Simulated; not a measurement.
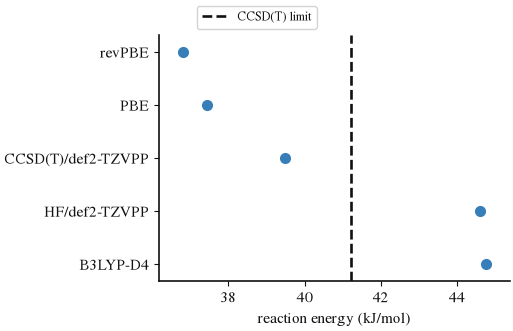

Electronic reaction energy of CH₆O₃Sn (C[O][SnH]([OH])[OH]) + CH₄ (C) → CH₆O₂Sn ([CH3][SnH]([OH])[OH]) + CH₄O (CO) (SMILES in brackets) at several levels (functionals in def2-TZVPP unless a basis is named), isolated molecules at PBE0-D4 triple-zeta geometries, minima by their frequencies, no zero-point or thermal terms. The line is frozen-core CCSD(T) at the basis limit (MP2 extrapolated from triple and quadruple zeta, plus CCSD(T) less MP2 in a smaller set). No dispersion term is added to revPBE and PBE. The distance of CCSD(T)/def2-TZVPP to the limit includes basis error. Core potentials past Kr.

**What range do the values span, the line included?**

From 36.8 kJ/mol (revPBE) to 44.8 kJ/mol (B3LYP-D4).

**Give the values.**

```
             level  kJ/mol  less CCSD(T) limit
            revPBE    36.8                −4.4
               PBE    37.4                −3.8
CCSD(T)/def2-TZVPP    39.5                −1.7
     HF/def2-TZVPP    44.6                 3.4
          B3LYP-D4    44.8                 3.5
     CCSD(T) limit    41.2                 0.0
```

Known limits of this run: outer-core shells are correlated without core-valence functions, which makes the correlated values less sure; spin-orbit coupling is left out, and with Sn it can shift these values; one conformer of each flexible molecule.
